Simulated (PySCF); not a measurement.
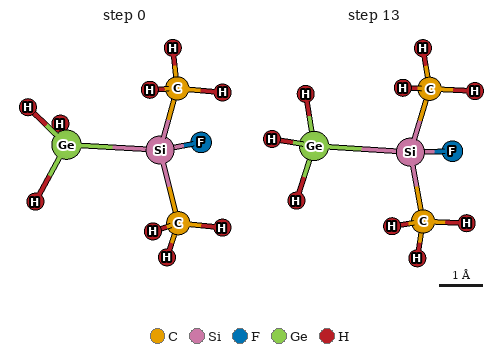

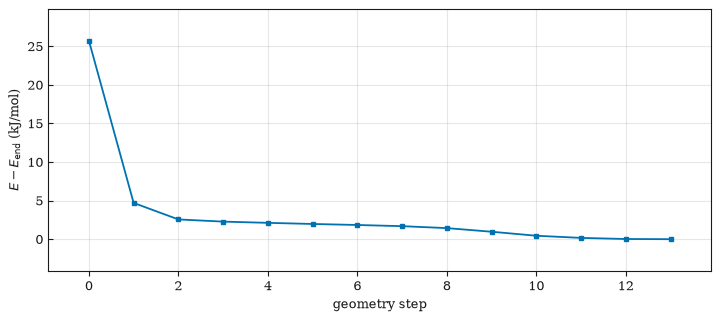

First and last geometry of a relaxation of C₂H₉FGeSi, with the history of the run. Style: ball-and-stick. Shown at a tilt.

The start comes from GFN2-xTB. Its atoms were then displaced at random by about 0.01 Å.

Computed with PBE0-D3(BJ)/def2-SVP geometry optimisation, gas phase (PySCF). 

Question: Read the history and describe the run.

Answer: It converged. After 13 geometry steps the energy has fallen by 25.8 kJ/mol. The largest moves after the best rigid fit, 0.85 Å, are those of H atoms. By element the largest moves are H 0.85 Å, F 0.22 Å, C 0.18 Å, Si 0.07 Å, Ge 0.05 Å. Some distances before and after: Ge–H 1.485 → 1.541 Å, Ge–Si 2.342 → 2.383 Å, Ge–H 1.507 → 1.541 Å, C–Si 1.900 → 1.868 Å. Among the angles between lasting bonds that change: Si–Ge–H 116.6° → 111.6°, H–Ge–H 103.3° → 107.6°, H–Ge–H 104.0° → 108.2°. Among other motions, groups turn about Ge–Si by about 40°.

```csv
step,"E − E(0), kJ/mol"
0,0.00
1,-21.05
2,-23.19
3,-23.47
4,-23.63
5,-23.78
6,-23.91
7,-24.06
8,-24.31
9,-24.79
10,-25.30
11,-25.58
12,-25.73
13,-25.75
```

The PBE0-D3(BJ)/def2-SVP geometry optimisation behind this (14 atoms in its input) took 3 min of wall time on one thread of Arm Neoverse N1, with a peak memory of 0.59 GiB. The host was shared, so the time is rough.
